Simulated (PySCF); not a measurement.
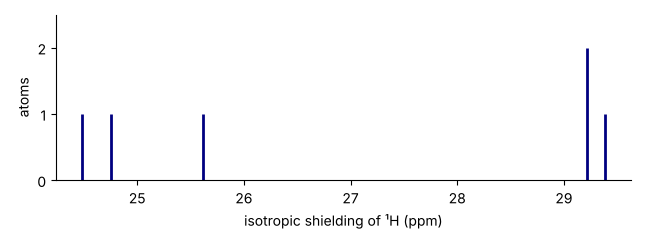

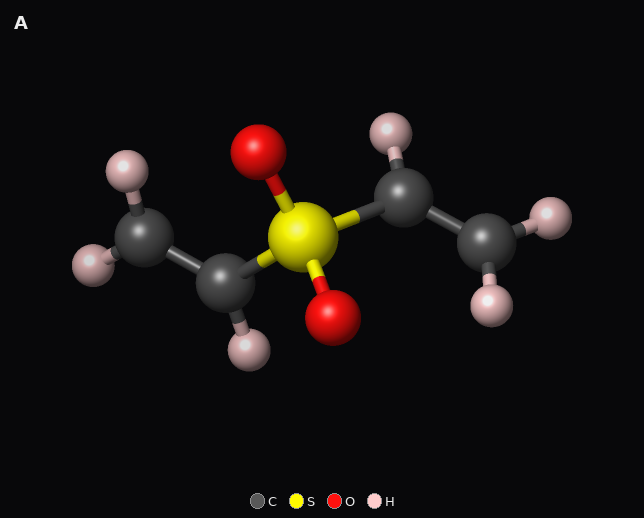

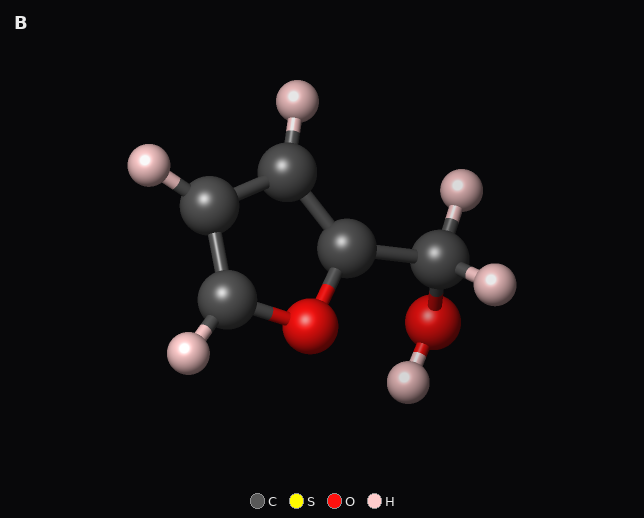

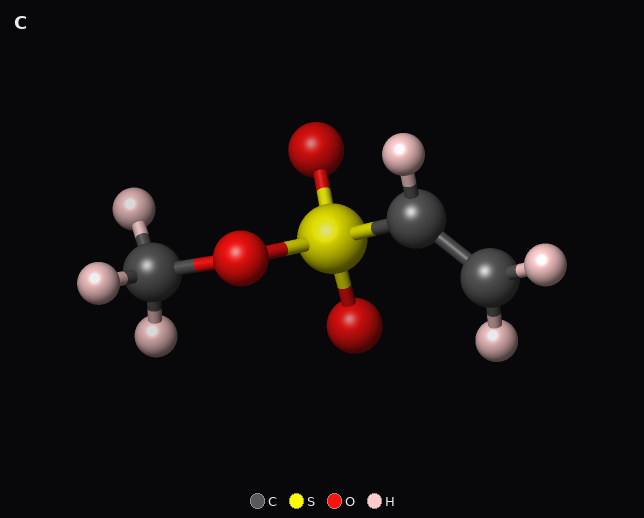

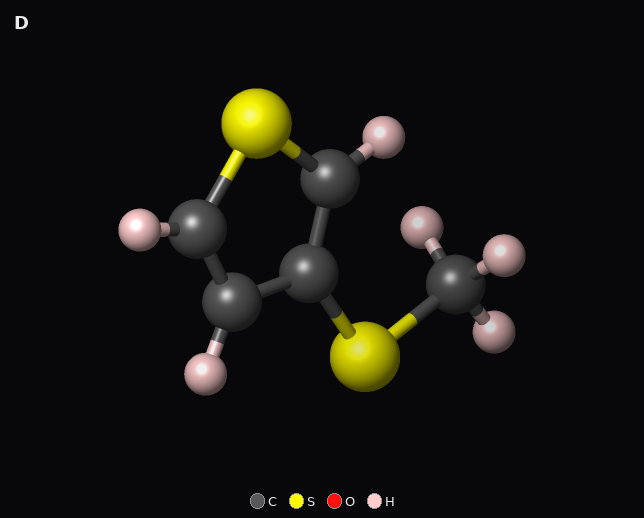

The sticks are computed shieldings of one of the molecules, for one fixed geometry (GFN2-xTB) with near-equal lines merged to their mean. Low shielding means a high chemical shift. Method: GIAO PBE0/pcSseg-1 NMR shielding, non-relativistic, gas phase (PySCF 2.14.0).

> Match the spectrum to a structure.

D, `CSc1ccsc1`. Its 6 H atoms give lines at 24.48, 24.75, 25.61, 29.22 (2 atoms), 29.38 ppm.

Timing: 4 timed runs behind this (PBE0/pcSseg-1 NMR shielding; inputs of 13 atoms) took 11 to 21 s of wall time each, on one thread of Intel Xeon at 2.3 GHz (where recorded). Some hosts were shared with other jobs.
